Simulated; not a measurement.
```xyz
13

Ga   -0.0066   -0.0156   -1.7787
N     0.2037    0.3723    0.1463
C     1.0733   -0.5026    0.8791
C    -1.0041    0.6323    0.8759
H     1.3677   -0.0649    1.8724
H     2.0063   -0.6957    0.3102
H     0.6191   -1.5135    1.1171
H    -1.6691    1.3128    0.3048
H    -1.6101   -0.2957    1.1130
H    -0.7972    1.1174    1.8693
H     1.4944   -0.1131   -2.3829
H    -0.8799    1.2055   -2.3899
H    -0.7975   -1.4393   -1.9368
```

Geometry: PBE-D4/def2-SVPD.

Level of theory: RKS PBE0-D4/def2-TZVPD.

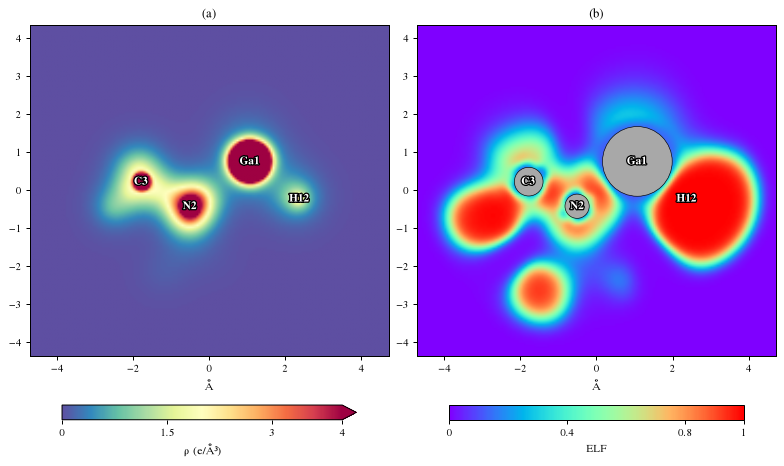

C$_{2}$H$_{9}$GaN (charge −1). (a) total electron density; (b) electron localisation function on the plane of atoms N2, Ga1 and H12. Grey discs cover the atomic cores in the ELF map.

Interpret the plot.

Answer.
- The plane passes through Ga, N, C and H nuclei.
- C–N (1.43 Å): the density is about 2 e/Å³ at the midpoint; the ELF peaks at about 0.90 between the atoms (a shared electron pair).
- Ga–N (1.97 Å): ρ is about 0.68 e/Å³ halfway; the ELF peaks at about 0.90 in the valence shell of N, 0.7 Å from its nucleus, and is about 0.40 at the midpoint.
- Ga–H (1.62 Å): ρ at the midpoint is about 0.84 e/Å³; the ELF climbs to about 1 towards the hydrogen.

Time and hardware: the PBE0-D4/def2-TZVPD single point behind this (13 atoms in its input) took 6.5 s of wall time on 2 threads of Arm Neoverse V2. The command was `dft run in.yaml --threads 2 --pin off --events-out ev --progress --plain --max-ram 4352MiB`. The host was shared with other jobs. The program was a development build.
